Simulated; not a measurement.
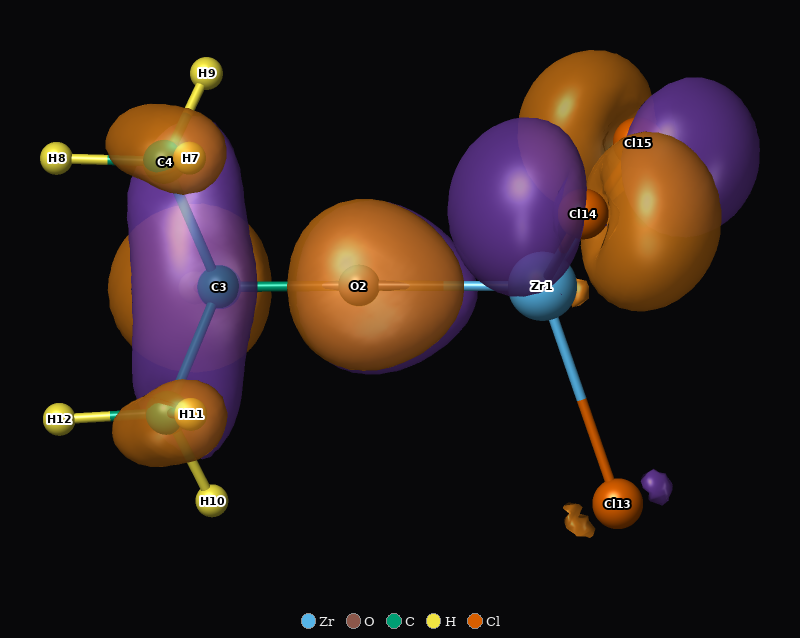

*C$_{3}$H$_{7}$Cl$_{3}$OZr. One frontier orbital at ±0.1 Å⁻³ᐟ² (orange and purple are the two phases), seen across its widest extent.*

Geometry: PBE-D4/def2-SVP; core potentials replace the inner electrons of Zr.

These are results of RKS PBE0-D4/def2-TZVP, not measurements.

Input

```
crystal:
  periodic: [false, false, false]
  atoms:
    - {symbol: Zr, position_ang: [-0.924876, -0.820447, -2.212394]}
    - {symbol: O, position_ang: [-0.065973, -0.509329, -0.565106]}
    - {symbol: C, position_ang: [0.539431, -0.163160, 0.677946]}
    - {symbol: C, position_ang: [-0.541788, -0.066109, 1.751066]}
    - {symbol: C, position_ang: [1.341442, 1.123571, 0.503127]}
    - {symbol: H, position_ang: [1.233685, -0.997091, 0.930109]}
    - {symbol: H, position_ang: [-1.255766, 0.746841, 1.510040]}
    - {symbol: H, position_ang: [-0.087770, 0.149668, 2.738214]}
    - {symbol: H, position_ang: [-1.105060, -1.016274, 1.829056]}
    - {symbol: H, position_ang: [2.090379, 1.014154, -0.305605]}
    - {symbol: H, position_ang: [0.669278, 1.967921, 0.248059]}
    - {symbol: H, position_ang: [1.876446, 1.375684, 1.440084]}
    - {symbol: Cl, position_ang: [0.590983, -0.264894, -3.934078]}
    - {symbol: Cl, position_ang: [-2.836164, 0.560179, -2.302425]}
    - {symbol: Cl, position_ang: [-1.524237, -3.100724, -2.308093]}
basis:
  gaussian: {orbitals: def2-TZVP, initial_orbitals: start.molden}
hamiltonian: {xc: pbe0, dispersion: d4}
scf: {omitted_lower_state_checks: [starts]}
output: {orbitals: {seedname: orbitals}}
```

Command:

```sh
dft run in.yaml --threads 4 --pin off --events-out ev --progress --plain --max-ram 4787MiB
```

Which orbital is it: HOMO or LUMO?

The HOMO, at −8.95 eV. By Hirshfeld shares it lies mainly on O2 (about 30 %), Cl14 (about 20 %), Cl15 (about 15 %), C3 (about 10 %) and H6 (about 10 %).

Run time: the PBE0-D4/def2-TZVP single point behind this (15 atoms in its input) took 11 s (wall time) on 4 threads of Arm Neoverse V2. The host was shared with other jobs. The program was a development build.
